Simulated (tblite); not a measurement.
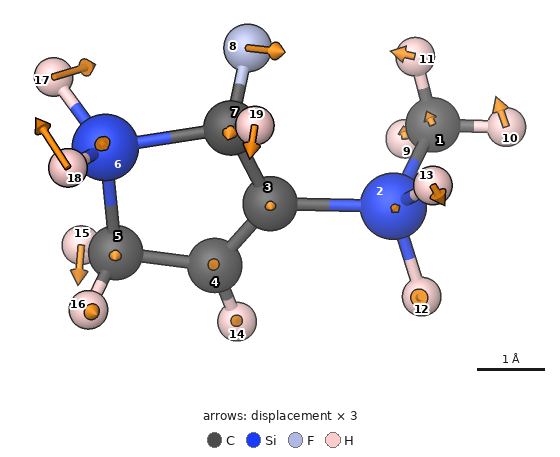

This is a relaxation of C5H11FSi2. The starting structure is drawn; orange arrows show the displacements, magnified 3 times. The two geometries are superimposed by the best rigid fit.

Style: ball-and-stick. Shown at a tilt.

Theory: GFN2-xTB geometry optimisation, gas phase in tblite. 

What did the optimiser do to the structure, and how much energy did it gain?

The atom that moves furthest after the best rigid fit is H18 (0.34 Å). Largest moves by element: H 0.34 Å, F 0.29 Å, Si 0.11 Å, C 0.10 Å. Near-neighbour distances that change, for instance: C1–Si2 1.848 → 1.897 Å, C7–F8 1.361 → 1.396 Å, Si2–C3 1.858 → 1.888 Å, Si6–H17 1.490 → 1.461 Å. Among the angles between lasting bonds that change: C7–Si6–H17 114.6° → 110.5°, F8–C7–H19 108.5° → 104.4°, Si6–C7–F8 108.0° → 112.1°. Over 94 geometry steps the energy falls by 0.210 eV. Cost: 1.3 s on 1 thread of Arm Neoverse N1, with other jobs on the host.
